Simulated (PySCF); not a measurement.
**B₃Cl₂H₄N: core binding energies at several levels of theory**

Aim: compute the core binding energies of B₃Cl₂H₄N (`BNBB(Cl)Cl`) at several levels, and see how far they spread and what each costs.

The runs use PySCF 2.14.0, with density-fitted response routines of our own; the level of theory stands in each step. All values are computed, except where a source is named. Atoms are numbered from 0 throughout.

**1. Starting geometry**

10 atoms, charge 0, multiplicity 1; geometry from: GFN2-xTB. The atoms were then displaced at random by about 0.01 Å, so the start is not that level's minimum.

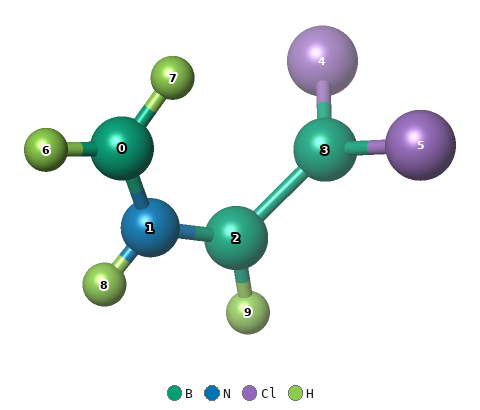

The starting geometry (boron teal, nitrogen blue, chlorine purple, hydrogen green), atoms numbered; sticks join atoms by distance.

**2. Geometry optimisation at PBE0-D3(BJ)/def2-SVP**

Job settings and geometry (Å):

```
{"job": {"xc": "PBE0", "basis": "def2-SVP", "d3": "d3bj", "grid": 1, "shake": 0.01, "kind": "geom"}, "charge": 0, "multiplicity": 1}
B     -1.538670     0.461630     0.292720
N     -0.873480    -0.675030    -0.134060
B      0.502440    -0.841490    -0.318490
B      1.658640     0.397760    -0.028550
Cl     2.125930     1.484290    -1.275560
Cl     2.386450     0.615250     1.508910
H     -2.715500     0.457460     0.381650
H     -0.927200     1.454630     0.530180
H     -1.447030    -1.472240    -0.313020
H      0.878860    -1.903180    -0.664850
```

Launch:

```console
> OMP_NUM_THREADS=1 python probes_run.py task.json out
```

The driver reads the jobs from task.json and runs them one after another.

Log:

```text
step   0  E = -1051.38111248  max force = 0.022240
step   1  E = -1051.38568715  max force = 0.009280
step   2  E = -1051.38604910  max force = 0.002263
step   3  E = -1051.38607171  max force = 0.001194
step   4  E = -1051.38608819  max force = 0.000237
step   5  E = -1051.38608955  max force = 0.000098
optimisation converged
```

Wall time 21 s (1 thread of Arm Neoverse V2, shared host); peak memory 0.52 GiB.

The steps of the relaxation:

| step | energy from step 0 (eV) | largest force component (eV/Å) |
| --- | --- | --- |
| 0 | 0.0000 | 1.1436 |
| 1 | -0.1245 | 0.4772 |
| 2 | -0.1343 | 0.1164 |
| 3 | -0.1349 | 0.0614 |
| 4 | -0.1354 | 0.0122 |
| 5 | -0.1354 | 0.0050 |

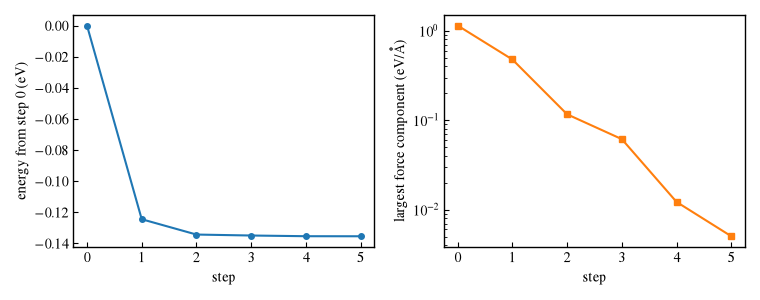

Energy and force, step by step.

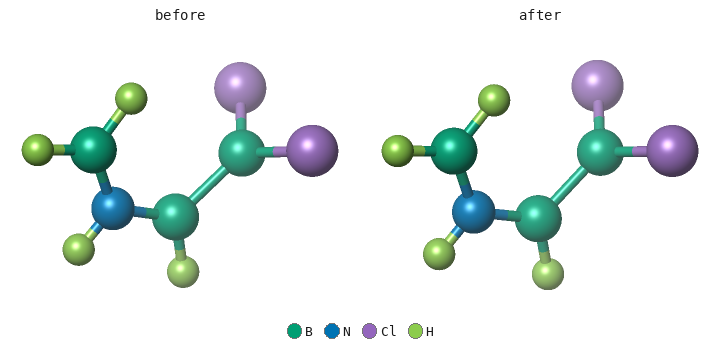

The geometry before (left) and after (right).

Distances of close pairs at the start and the end, largest changes first:

| bond | before (Å) | after (Å) | change (Å) |
| --- | --- | --- | --- |
| B3–Cl5 | 1.715 | 1.755 | +0.040 |
| B3–Cl4 | 1.719 | 1.755 | +0.036 |
| B2–H9 | 1.178 | 1.213 | +0.035 |
| B0–N1 | 1.384 | 1.418 | +0.034 |
| B0–H6 | 1.180 | 1.208 | +0.028 |
| N1–B2 | 1.398 | 1.423 | +0.025 |
| B2–B3 | 1.719 | 1.695 | -0.024 |
| B0–H7 | 1.190 | 1.208 | +0.018 |

The final coordinates are the input of the step that follows.

| at the end point | value |
| --- | --- |
| point group (found at 0.08 Å tolerance) | Cs |
| rotational constants (GHz, main isotopes) | 2.549, 1.547, 1.135 |
| dipole moment (D) | 2.14 |

**3. Core-electron binding energies: SCAN, X2C**

Job settings and geometry (Å):

```
{"job": {"kind": "xps"}, "charge": 0, "multiplicity": 1}
B     -0.156960     1.763748     0.398501
N      0.512444     0.586383    -0.022618
B      1.919190     0.454855    -0.192127
B      2.981753     1.741975     0.104533
Cl     3.439476     2.851460    -1.175546
Cl     3.725982     1.945458     1.681253
H     -1.359291     1.767588     0.513593
H      0.502879     2.748102     0.634131
H     -0.059499    -0.230580    -0.217055
H      2.349789    -0.618523    -0.558502
```

Level: delta-SCF UKS SCAN, pcX-2 on the ionised atom, pcseg-1 elsewhere, spin-free X2C.

Log:

```text
ground state, core basis on atom 0 (B), 143 functions
  cycle   1  E = -1054.73382347  |g| = 3.82e-01
  cycle   2  E = -1054.69923694  |g| = 5.40e-01
  cycle   3  E = -1054.76943890  |g| = 1.00e-01
  cycle   4  E = -1054.77222026  |g| = 1.33e-02
  cycle   5  E = -1054.77226822  |g| = 3.51e-03
  cycle   6  E = -1054.77226904  |g| = 2.36e-03
  cycle   7  E = -1054.77227119  |g| = 6.13e-04
  cycle   8  E = -1054.77227325  |g| = 1.64e-04
  E(ground) = -1054.78901241 Eh
hole in B 1s of atom 0
  cycle   1  E = -1047.14253951  |g| = 1.15e+00
  cycle   2  E = -1045.20213764  |g| = 1.85e+00
  cycle   3  E = -1047.36243220  |g| = 5.08e-01
  cycle   4  E = -1047.51483476  |g| = 2.53e-01
  cycle   5  E = -1047.52643538  |g| = 2.13e-01
  cycle   6  E = -1047.54911107  |g| = 3.37e-02
  cycle   7  E = -1047.54962947  |g| = 2.40e-02
  cycle   8  E = -1047.55008282  |g| = 9.20e-03
  cycle   9  E = -1047.55020477  |g| = 5.67e-03
  cycle  10  E = -1047.55025165  |g| = 4.88e-03
  cycle  11  E = -1047.55029073  |g| = 3.53e-03
  cycle  12  E = -1047.55032351  |g| = 2.45e-03
  cycle  13  E = -1047.55033911  |g| = 1.24e-03
  cycle  14  E = -1047.55034306  |g| = 7.62e-04
  cycle  15  E = -1047.55034365  |g| = 1.98e-04
  E(ion) = -1047.56694645 Eh   <S^2> = 0.8618   hole on atom = 1.000   binding energy = 196.522 eV
ground state, core basis on atom 1 (N), 143 functions
  cycle   1  E = -1054.79160637  |g| = 7.17e-02
  cycle   2  E = -1054.79160889  |g| = 7.75e-03
  cycle   3  E = -1054.79159150  |g| = 1.09e-02
  cycle   4  E = -1054.79162454  |g| = 1.33e-03
  cycle   5  E = -1054.79162707  |g| = 2.38e-04
  E(ground) = -1054.80507735 Eh
hole in N 1s of atom 1
  cycle   1  E = -1039.17702441  |g| = 1.86e+00
  cycle   2  E = -1038.47054441  |g| = 2.08e+00
  cycle   3  E = -1039.81785731  |g| = 3.95e-01
  cycle   4  E = -1039.85455836  |g| = 2.18e-01
  cycle   5  E = -1039.88169934  |g| = 7.57e-02
  cycle   6  E = -1039.88490983  |g| = 1.71e-02
  cycle   7  E = -1039.88507573  |g| = 4.30e-03
  cycle   8  E = -1039.88508742  |g| = 1.04e-03
  cycle   9  E = -1039.88508763  |g| = 4.49e-04
  E(ion) = -1039.89650702 Eh   <S^2> = 0.7647   hole on atom = 1.000   binding energy = 405.683 eV
ground state, core basis on atom 2 (B), 143 functions
  cycle   1  E = -1054.77223640  |g| = 4.87e-02
  cycle   2  E = -1054.77214195  |g| = 2.94e-02
  cycle   3  E = -1054.77225850  |g| = 2.09e-02
  cycle   4  E = -1054.77237299  |g| = 4.91e-03
  cycle   5  E = -1054.77237917  |g| = 6.28e-04
  cycle   6  E = -1054.77237745  |g| = 1.49e-04
  E(ground) = -1054.78893887 Eh
hole in B 1s of atom 2
  cycle   1  E = -1047.14553285  |g| = 1.16e+00
  cycle   2  E = -1045.00373647  |g| = 2.02e+00
  cycle   3  E = -1047.37807790  |g| = 5.12e-01
  cycle   4  E = -1047.50224174  |g| = 3.39e-01
  cycle   5  E = -1047.55185410  |g| = 1.40e-01
  cycle   6  E = -1047.56054774  |g| = 4.48e-02
  cycle   7  E = -1047.56159440  |g| = 1.60e-02
  cycle   8  E = -1047.56177369  |g| = 5.06e-03
  cycle   9  E = -1047.56181541  |g| = 2.96e-03
  cycle  10  E = -1047.56183371  |g| = 1.45e-03
  cycle  11  E = -1047.56183859  |g| = 4.83e-04
  E(ion) = -1047.57725402 Eh   <S^2> = 0.8024   hole on atom = 1.000   binding energy = 196.240 eV
ground state, core basis on atom 3 (B), 143 functions
  cycle   1  E = -1054.77406980  |g| = 5.81e-02
  cycle   2  E = -1054.77329468  |g| = 6.48e-02
  cycle   3  E = -1054.77443670  |g| = 1.79e-02
  cycle   4  E = -1054.77453006  |g| = 4.70e-03
  cycle   5  E = -1054.77453711  |g| = 5.74e-04
  cycle   6  E = -1054.77453712  |g| = 2.16e-04
  E(ground) = -1054.79204931 Eh
hole in B 1s of atom 3
  cycle   1  E = -1047.07835725  |g| = 1.17e+00
  cycle   2  E = -1044.22137556  |g| = 2.33e+00
  cycle   3  E = -1047.37633249  |g| = 4.18e-01
  cycle   4  E = -1047.47349008  |g| = 2.23e-01
  cycle   5  E = -1047.49808710  |g| = 9.74e-02
  cycle   6  E = -1047.50281843  |g| = 3.15e-02
  cycle   7  E = -1047.50327875  |g| = 1.10e-02
  cycle   8  E = -1047.50337388  |g| = 4.95e-03
  cycle   9  E = -1047.50340824  |g| = 3.17e-03
  cycle  10  E = -1047.50341852  |g| = 1.66e-03
  cycle  11  E = -1047.50342353  |g| = 9.08e-04
  cycle  12  E = -1047.50342425  |g| = 7.45e-04
  cycle  13  E = -1047.50342602  |g| = 2.18e-04
  E(ion) = -1047.51607903 Eh   <S^2> = 0.8036   hole on atom = 1.000   binding energy = 197.989 eV
ground state, core basis on atom 4 (Cl), 154 functions
  cycle   1  E = -1054.96565236  |g| = 4.86e-01
  cycle   2  E = -1054.96577610  |g| = 5.31e-02
  cycle   3  E = -1054.96554777  |g| = 5.15e-02
  cycle   4  E = -1054.96597308  |g| = 1.50e-02
  cycle   5  E = -1054.96603500  |g| = 2.11e-03
  cycle   6  E = -1054.96603528  |g| = 3.81e-04
  E(ground) = -1054.96451684 Eh
hole in Cl 1s of atom 4
  cycle   1  E = -949.75042686  |g| = 5.47e+00
  cycle   2  E = -950.00433219  |g| = 2.25e+00
  cycle   3  E = -950.50023984  |g| = 9.28e-01
  cycle   4  E = -950.90710461  |g| = 3.69e-01
  cycle   5  E = -950.97194639  |g| = 1.93e-01
  cycle   6  E = -950.99321003  |g| = 5.14e-02
  cycle   7  E = -950.99439700  |g| = 2.07e-02
  cycle   8  E = -950.99462537  |g| = 7.93e-03
  cycle   9  E = -950.99465266  |g| = 2.69e-03
  cycle  10  E = -950.99465581  |g| = 4.46e-04
  E(ion) = -951.00081680 Eh   <S^2> = 0.7520   hole on atom = 1.000   binding energy = 2828.996 eV
hole in Cl 2p of atom 4
  cycle   1  E = -1046.88677996  |g| = 1.70e+00
  cycle   2  E = -1046.70955462  |g| = 1.38e+00
  cycle   3  E = -1047.23599225  |g| = 4.01e-01
  cycle   4  E = -1047.32154051  |g| = 2.17e-01
  cycle   5  E = -1047.34792488  |g| = 7.36e-02
  cycle   6  E = -1047.35071633  |g| = 1.86e-02
  cycle   7  E = -1047.35088621  |g| = 8.01e-03
  cycle   8  E = -1047.35091745  |g| = 3.45e-03
  cycle   9  E = -1047.35092281  |g| = 5.79e-04
  cycle  10  E = -1047.35092257  |g| = 2.23e-04
  E(ion) = -1047.35758668 Eh   <S^2> = 0.7517   hole on atom = 1.001   binding energy = 206.995 eV
  2p3/2 = 206.410 eV   2p1/2 = 208.064 eV
```

Run time: 24 s. Hardware: 1 thread of Arm Neoverse V2, shared host; peak memory 0.61 GiB.

Binding energies by hole, beside the orbital energy of the ground state; the difference holds orbital relaxation and, for a density functional, its self-interaction error:

| hole | stands for | environment | ΔSCF (eV; 2p as the shell's mean) | −ε (eV) | ⟨S²⟩ |
| --- | --- | --- | --- | --- | --- |
| B1s on B0 | B0 | boron bonded to N, 2 H | 196.52 (doubtful) | 180.7 | 0.862 |
| N1s on N1 | N1 | nitrogen bonded to 2 B, H | 405.68 | 386.7 | 0.765 |
| B1s on B2 | B2 | boron bonded to B, N, H | 196.24 | 180.6 | 0.802 |
| B1s on B3 | B3 | boron bonded to B, 2 Cl | 197.99 | 182.5 | 0.804 |
| Cl1s on Cl4 | Cl4, Cl5 | chlorine bonded to B | 2829.00 | 2764.0 | 0.752 |
| Cl2p on Cl4 | Cl4, Cl5 | chlorine bonded to B | 206.96 | 193.9 | 0.752 |

Each hole run stands for the others of its class of like atoms.

Doubtful: the ion did not converge, its hole moved, or its ⟨S²⟩ is well above 0.75.

With the spin-orbit splitting: Cl4 2p3/2 206.41, 2p1/2 208.06 eV. The table gives each 2p level as the mean over the whole 2p shell (two parts 2p3/2, one part 2p1/2), which differs a little from the single hole in the log.

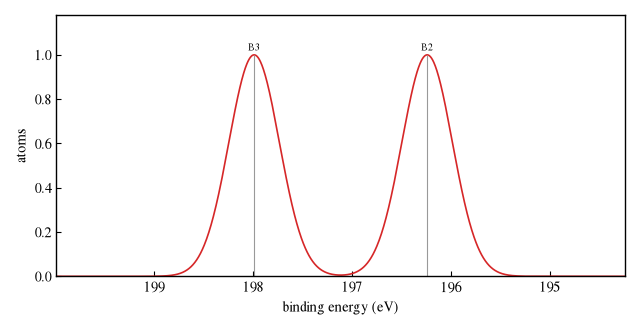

The B1s photoelectron lines, weighted by the number of atoms. Only 2 of the 3 B atoms are covered by sound results. Lines are broadened to a width of 0.60 eV (Gaussian).

**4. Core holes by ΔSCF: B3LYP, X2C**

Settings changed since step 3:

```diff
@@ -1,2 +1,2 @@
-{"job": {"kind": "xps"}, "charge": 0, "multiplicity": 1}
+{"job": {"kind": "xps", "xc": "B3LYP"}, "charge": 0, "multiplicity": 1}
 B     -0.156960     1.763748     0.398501
```

With the program's defaults for keys left out, this is: delta-SCF UKS B3LYP, pcX-2 on the ionised atom, pcseg-1 elsewhere, spin-free X2C.

Log:

```text
ground state, core basis on atom 0 (B), 143 functions
  cycle   1  E = -1054.76703965  |g| = 3.60e-01
  cycle   2  E = -1054.74595586  |g| = 4.81e-01
  cycle   3  E = -1054.80146935  |g| = 6.98e-02
  cycle   4  E = -1054.80272130  |g| = 1.61e-02
  cycle   5  E = -1054.80277483  |g| = 6.62e-03
  cycle   6  E = -1054.80278744  |g| = 1.60e-03
  cycle   7  E = -1054.80278962  |g| = 1.28e-04
  E(ground) = -1054.80213875 Eh
hole in B 1s of atom 0
  cycle   1  E = -1047.15900008  |g| = 1.16e+00
  cycle   2  E = -1045.37282196  |g| = 1.78e+00
  cycle   3  E = -1047.39851179  |g| = 4.96e-01
  cycle   4  E = -1047.54556490  |g| = 2.10e-01
  cycle   5  E = -1047.55726764  |g| = 1.64e-01
  cycle   6  E = -1047.56960842  |g| = 2.22e-02
  cycle   7  E = -1047.56987799  |g| = 1.17e-02
  cycle   8  E = -1047.56997261  |g| = 4.78e-03
  cycle   9  E = -1047.57000891  |g| = 2.19e-03
  cycle  10  E = -1047.57003199  |g| = 1.29e-03
  cycle  11  E = -1047.57003514  |g| = 5.67e-04
  cycle  12  E = -1047.57003606  |g| = 9.74e-05
  E(ion) = -1047.56946372 Eh   <S^2> = 0.7792   hole on atom = 1.000   binding energy = 196.811 eV
ground state, core basis on atom 1 (N), 143 functions
  cycle   1  E = -1054.81762502  |g| = 5.40e-02
  cycle   2  E = -1054.81751662  |g| = 2.99e-02
  cycle   3  E = -1054.81756616  |g| = 2.66e-02
  cycle   4  E = -1054.81770885  |g| = 1.68e-03
  cycle   5  E = -1054.81770848  |g| = 2.04e-04
  E(ground) = -1054.81725738 Eh
hole in N 1s of atom 1
  cycle   1  E = -1039.21429261  |g| = 1.87e+00
  cycle   2  E = -1038.74710584  |g| = 1.98e+00
  cycle   3  E = -1039.88588086  |g| = 2.85e-01
  cycle   4  E = -1039.91115776  |g| = 7.26e-02
  cycle   5  E = -1039.91336739  |g| = 3.51e-02
  cycle   6  E = -1039.91407466  |g| = 4.98e-03
  cycle   7  E = -1039.91408780  |g| = 1.56e-03
  cycle   8  E = -1039.91409172  |g| = 4.29e-04
  E(ion) = -1039.91363738 Eh   <S^2> = 0.7585   hole on atom = 1.000   binding energy = 405.548 eV
ground state, core basis on atom 2 (B), 143 functions
  cycle   1  E = -1054.80207678  |g| = 3.79e-02
  cycle   2  E = -1054.80193855  |g| = 3.37e-02
  cycle   3  E = -1054.80213545  |g| = 1.44e-02
  cycle   4  E = -1054.80218082  |g| = 1.58e-03
  cycle   5  E = -1054.80218130  |g| = 2.12e-04
  E(ground) = -1054.80179875 Eh
hole in B 1s of atom 2
  cycle   1  E = -1047.16102320  |g| = 1.17e+00
  cycle   2  E = -1045.24919337  |g| = 1.92e+00
  cycle   3  E = -1047.41948969  |g| = 4.92e-01
  cycle   4  E = -1047.54994120  |g| = 2.55e-01
  cycle   5  E = -1047.57441711  |g| = 1.21e-01
  cycle   6  E = -1047.58075523  |g| = 3.25e-02
  cycle   7  E = -1047.58125461  |g| = 1.15e-02
  cycle   8  E = -1047.58134345  |g| = 2.59e-03
  cycle   9  E = -1047.58135761  |g| = 1.45e-03
  cycle  10  E = -1047.58136597  |g| = 4.82e-04
  E(ion) = -1047.58101217 Eh   <S^2> = 0.7696   hole on atom = 1.000   binding energy = 196.488 eV
ground state, core basis on atom 3 (B), 143 functions
  cycle   1  E = -1054.80332968  |g| = 3.86e-02
  cycle   2  E = -1054.80314770  |g| = 3.44e-02
  cycle   3  E = -1054.80345881  |g| = 1.22e-02
  cycle   4  E = -1054.80350414  |g| = 1.32e-03
  cycle   5  E = -1054.80350229  |g| = 3.68e-04
  E(ground) = -1054.80309796 Eh
hole in B 1s of atom 3
  cycle   1  E = -1047.09244284  |g| = 1.17e+00
  cycle   2  E = -1044.46238193  |g| = 2.25e+00
  cycle   3  E = -1047.40415227  |g| = 4.05e-01
  cycle   4  E = -1047.50747849  |g| = 1.55e-01
  cycle   5  E = -1047.33974522  |g| = 8.77e-01
  cycle   6  E = -1047.51977320  |g| = 7.69e-02
  cycle   7  E = -1047.25847919  |g| = 1.04e+00
  cycle   8  E = -1047.27228329  |g| = 1.01e+00
  cycle   9  E = -1047.48773191  |g| = 4.22e-01
  cycle  10  E = -1047.52127645  |g| = 2.48e-02
[... 30 cycles left out ...]
  cycle  41  E = -1047.51858059  |g| = 1.94e-01
  cycle  42  E = -1047.52206484  |g| = 9.12e-03
  cycle  43  E = -1047.52279789  |g| = 2.53e-02
  cycle  44  E = -1047.52178186  |g| = 1.05e-02
  cycle  45  E = -1047.52129754  |g| = 1.86e-02
  cycle  46  E = -1047.52349127  |g| = 4.70e-02
  cycle  47  E = -1047.52213234  |g| = 8.24e-03
  cycle  48  E = -1047.52113639  |g| = 2.25e-02
  cycle  49  E = -1047.52251929  |g| = 1.61e-02
  cycle  50  E = -1047.51658407  |g| = 2.16e-01
hole again with damping 0.5
  cycle   1  E = -1047.09244284  |g| = 1.17e+00
  cycle   2  E = -1044.46238193  |g| = 2.25e+00
  cycle   3  E = -1044.36043157  |g| = 1.69e+00
  cycle   4  E = -1044.20909653  |g| = 2.07e+00
  cycle   5  E = -1044.22584185  |g| = 1.75e+00
  cycle   6  E = -1042.12289492  |g| = 3.02e+00
  cycle   7  E = -1047.41971349  |g| = 4.32e-01
  cycle   8  E = -1047.47191126  |g| = 2.80e-01
  cycle   9  E = -1047.51774307  |g| = 7.68e-02
  cycle  10  E = -1047.52166685  |g| = 1.33e-01
[... 60 cycles left out ...]
  cycle  71  E = -1047.52314575  |g| = 4.32e-02
  cycle  72  E = -1047.52317214  |g| = 4.10e-02
  cycle  73  E = -1047.52278621  |g| = 2.72e-02
  cycle  74  E = -1047.52349027  |g| = 5.10e-02
  cycle  75  E = -1047.25499416  |g| = 1.03e+00
  cycle  76  E = -1047.40952896  |g| = 6.88e-01
  cycle  77  E = -1047.48402282  |g| = 4.22e-01
  cycle  78  E = -1047.50603343  |g| = 3.01e-01
  cycle  79  E = -1047.51874947  |g| = 1.92e-01
  cycle  80  E = -1047.52144514  |g| = 1.52e-01
hole again, all orbitals by overlap
  cycle   1  E = -1047.09244284  |g| = 1.17e+00
  cycle   2  E = -1046.17779739  |g| = 1.67e+00
  cycle   3  E = -1047.22143394  |g| = 6.98e-01
  cycle   4  E = -1047.41501825  |g| = 4.53e-01
  cycle   5  E = -1047.47307191  |g| = 2.88e-01
  cycle   6  E = -1047.32704350  |g| = 6.19e-01
  cycle   7  E = -1047.52082883  |g| = 2.48e-02
  cycle   8  E = -1047.52162144  |g| = 1.96e-01
  cycle   9  E = -1047.50640505  |g| = 3.49e-01
  cycle  10  E = -1047.50214769  |g| = 3.76e-01
[... 60 cycles left out ...]
  cycle  71  E = -1047.32559332  |g| = 9.07e-01
  cycle  72  E = -1047.33856820  |g| = 8.75e-01
  cycle  73  E = -1047.52175193  |g| = 1.50e-01
  cycle  74  E = -1047.42422756  |g| = 6.52e-01
  cycle  75  E = -1047.52293004  |g| = 9.08e-02
  cycle  76  E = -1047.52339214  |g| = 1.12e-01
  cycle  77  E = -1047.52425109  |g| = 8.46e-02
  cycle  78  E = -1047.52245977  |g| = 3.99e-02
  cycle  79  E = -1047.52085677  |g| = 4.00e-02
  cycle  80  E = -1047.52149306  |g| = 2.43e-02
  E(ion) = -1047.52111110 Eh   <S^2> = 0.7682   hole on atom = 0.992   binding energy = 198.153 eV
ground state, core basis on atom 4 (Cl), 154 functions
  cycle   1  E = -1054.99225237  |g| = 2.64e-01
  cycle   2  E = -1054.99240925  |g| = 4.00e-02
  cycle   3  E = -1054.99242933  |g| = 2.29e-02
  cycle   4  E = -1054.99250609  |g| = 5.87e-03
  cycle   5  E = -1054.99251596  |g| = 8.12e-04
  cycle   6  E = -1054.99251544  |g| = 1.49e-04
  E(ground) = -1054.99205270 Eh
hole in Cl 1s of atom 4
  cycle   1  E = -949.87041218  |g| = 5.52e+00
  cycle   2  E = -950.37389978  |g| = 2.14e+00
  cycle   3  E = -950.88879203  |g| = 7.00e-01
  cycle   4  E = -951.07147685  |g| = 2.75e-01
  cycle   5  E = -951.11093894  |g| = 1.15e-01
  cycle   6  E = -951.11812191  |g| = 1.89e-02
  cycle   7  E = -951.11830001  |g| = 7.55e-03
  cycle   8  E = -951.11832790  |g| = 2.71e-03
  cycle   9  E = -951.11833151  |g| = 3.05e-04
  E(ion) = -951.11781734 Eh   <S^2> = 0.7512   hole on atom = 1.000   binding energy = 2826.562 eV
hole in Cl 2p of atom 4
  cycle   1  E = -1046.93672026  |g| = 1.66e+00
  cycle   2  E = -1046.97343177  |g| = 1.22e+00
  cycle   3  E = -1047.35654559  |g| = 2.53e-01
  cycle   4  E = -1047.38604535  |g| = 1.43e-01
  cycle   5  E = -1047.39783362  |g| = 3.72e-02
  cycle   6  E = -1047.39852330  |g| = 7.33e-03
  cycle   7  E = -1047.39854825  |g| = 2.61e-03
  cycle   8  E = -1047.39855153  |g| = 9.67e-04
  cycle   9  E = -1047.39855286  |g| = 1.70e-04
  E(ion) = -1047.39807445 Eh   <S^2> = 0.7520   hole on atom = 1.001   binding energy = 206.643 eV
  2p3/2 = 206.007 eV   2p1/2 = 207.656 eV
```

It took 82 s on 1 thread of Arm Neoverse V2, shared host; peak memory 0.63 GiB.

**What went wrong.** The run did not converge. Numbers from the part that failed are no properties of the molecule.

(Part 1 of 4 ends here.)
